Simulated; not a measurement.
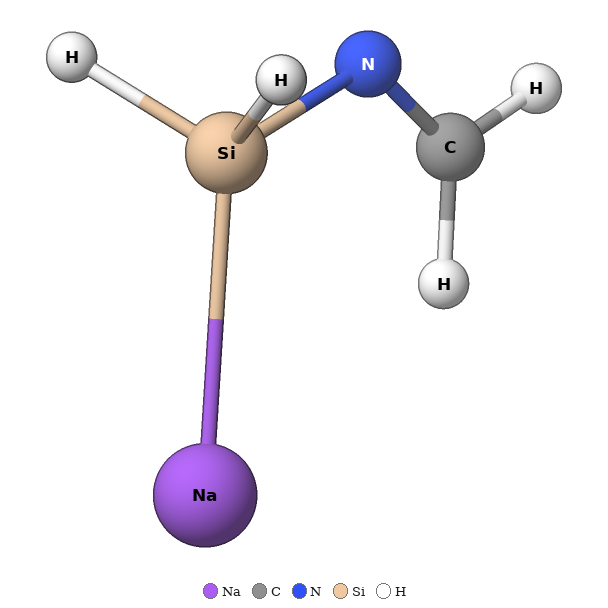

The geometry was computed by an optimisation with PBE0-D4/def2-TZVP. No frequency run is at hand to confirm it as a minimum. Properties computed with RKS r2SCAN-D4/def2-TZVPP.

Computed properties:

The species is CH4NNaSi.
- dispersion correction: −3.7 kJ/mol

Timing: the r2SCAN-D4/def2-TZVPP run behind this (8 atoms in its input) took 2.3 s of wall time on 2 threads of Intel Xeon 6975P-C. The host was shared, and the program was a development build.
